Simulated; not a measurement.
# Distances in 84SiO₂–16BaO (mol %) glass

An 84SiO₂–16BaO (mol %) glass at 2.74 g/cm³. 71 atoms were held at 4000 K as a melt, then quenched to 300 K at 200 K/ps, with the pair potential of Pedone and co-workers (2006), and the energy was minimised. g(r) compares the number of pairs at each distance with that of a uniform spread of atoms; distances are smeared by 0.09 Å. Other pairs aren't drawn.

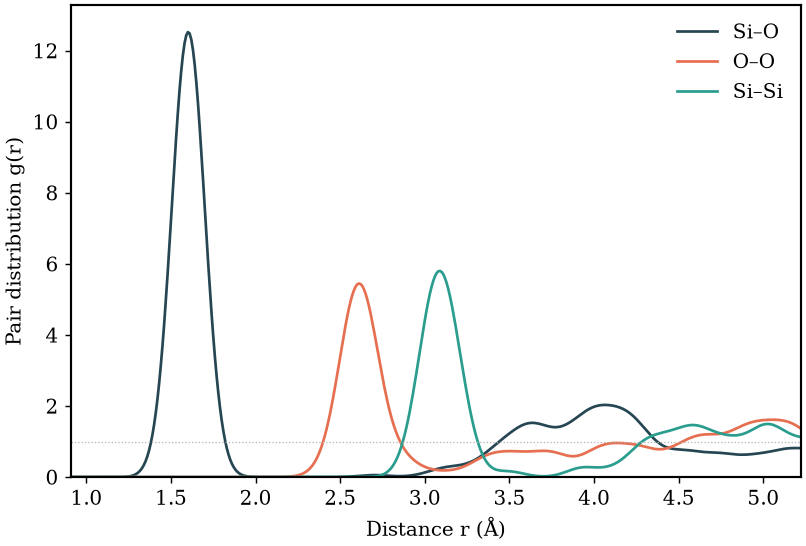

The Si–O bonds average 1.61 Å, with a spread of 0.04 Å, and no Si–O pair lies between 1.72 and 2.71 Å, so neighbours can be counted without a choice of cutoff: every Si atom has four. The first O–O peak is at 2.61 Å, 1.62 times the bond length; in a regular tetrahedron the edge is 1.63 times the distance from the centre to a corner. The curves end at 5.2 Å, half the width of the periodic box.

Unless a measurement is named, the values are calculated.

The run (SCF, LDA, Ba4Si21O46, 71 atoms, k-mesh 1×1×1, cutoff 420 eV) took 9 s on 4 threads of Arm Neoverse V1, shared host.
